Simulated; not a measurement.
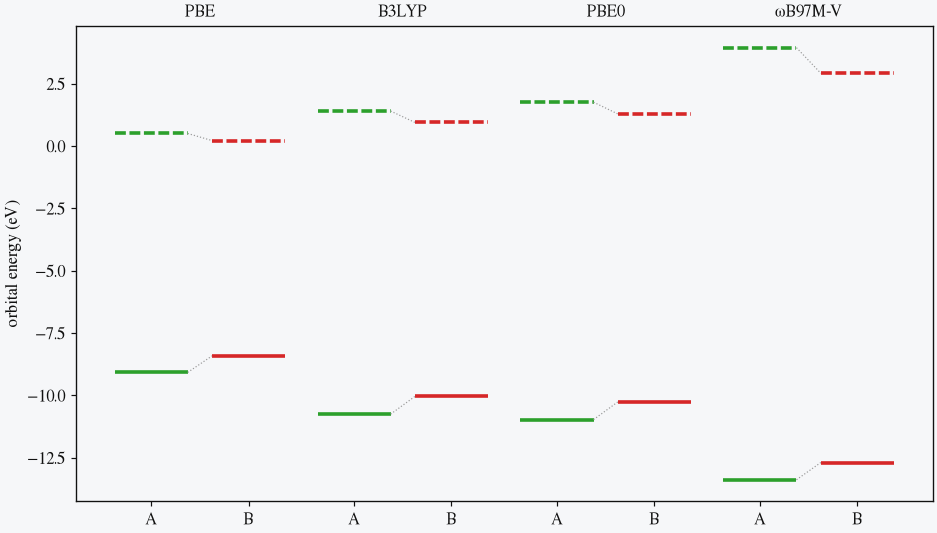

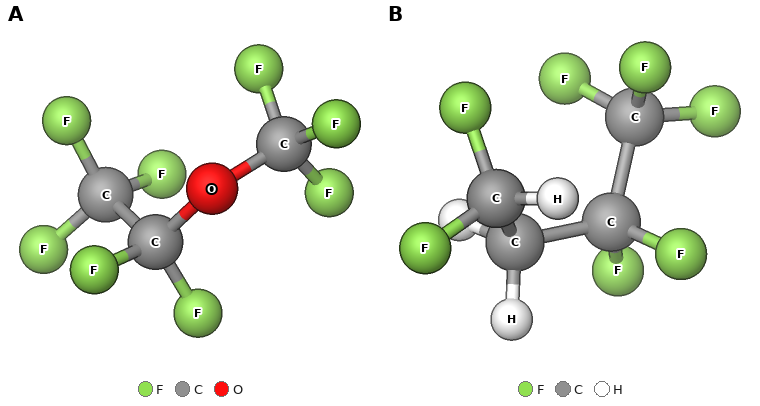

One change: A, C₃F₈O (SMILES FC(F)(F)OC(F)(F)C(F)(F)F), becomes B, C₄H₃F₇ (SMILES FC(F)CC(F)(F)C(F)(F)F). CF₃O (bound through O) on C is replaced by C₂H₃F₂ (bound through C). HOMO (solid) and LUMO (dashed) computed in def2-TZVPP at PBE0-D4/def2-TZVP geometries, both minima by their frequencies, gas phase. Empty levels above zero depend strongly on the basis.

What does the change do to HOMO and LUMO?

Answer. PBE: the HOMO rises by 0.66 eV, the LUMO falls by 0.28 eV, and the separation goes from 9.58 to 8.64 eV. B3LYP: the HOMO rises by 0.71 eV, the LUMO falls by 0.46 eV, and the separation goes from 12.16 to 10.99 eV. PBE0: the HOMO rises by 0.71 eV, the LUMO falls by 0.47 eV, and the separation goes from 12.73 to 11.55 eV. ωB97M-V: the HOMO rises by 0.69 eV, the LUMO falls by 1.03 eV, and the separation goes from 17.33 to 15.61 eV.

Do the functionals agree on the effect?

Answer. They agree on the direction for both levels; the HOMO shift lies between 0.66 and 0.71 eV and the LUMO shift between −1.03 and −0.28 eV, while the separations themselves differ by up to 7.7 eV between functionals.

Known limits of this run: one conformer of each flexible molecule.
